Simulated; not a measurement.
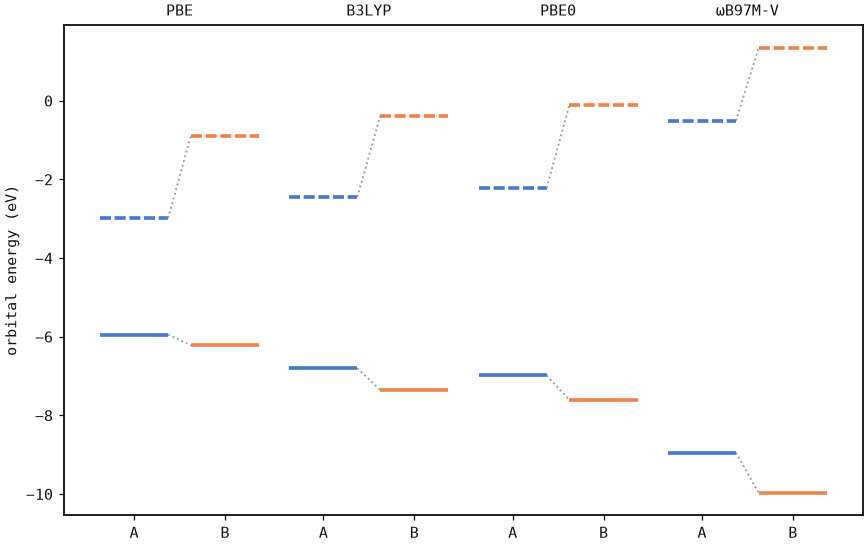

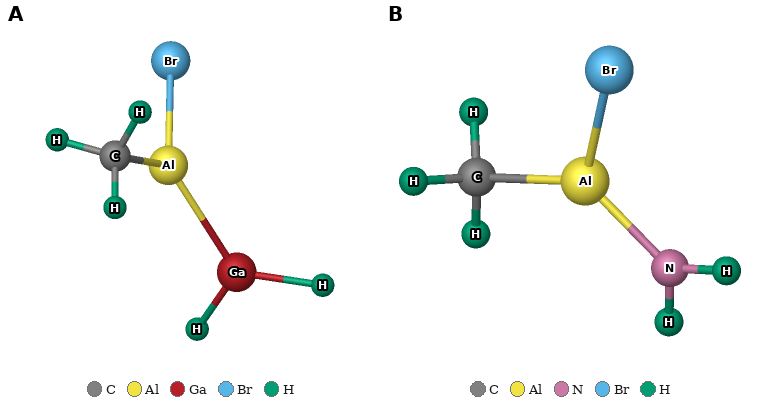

One change: A, CH₅AlBrGa (SMILES [CH3][Al]([GaH2])[Br]), becomes B, CH₅AlBrN (SMILES [CH3][Al]([NH2])[Br]). GaH₂ on Al is replaced by NH₂. HOMO (solid) and LUMO (dashed) computed in def2-TZVPP at PBE0-D4/def2-TZVP geometries, both minima by their frequencies, gas phase. Empty levels above zero depend strongly on the basis.

What does the change do to HOMO and LUMO?

PBE: the HOMO falls by 0.27 eV, the LUMO rises by 2.10 eV, and the separation goes from 2.96 to 5.33 eV. B3LYP: the HOMO falls by 0.56 eV, the LUMO rises by 2.05 eV, and the separation goes from 4.36 to 6.97 eV. PBE0: the HOMO falls by 0.62 eV, the LUMO rises by 2.11 eV, and the separation goes from 4.77 to 7.51 eV. ωB97M-V: the HOMO falls by 1.03 eV, the LUMO rises by 1.86 eV, and the separation goes from 8.44 to 11.33 eV.

Do the functionals agree on the effect?

They agree on the direction for both levels; the HOMO shift lies between −1.03 and −0.27 eV and the LUMO shift between 1.86 and 2.11 eV, while the separations themselves differ by up to 6.0 eV between functionals.
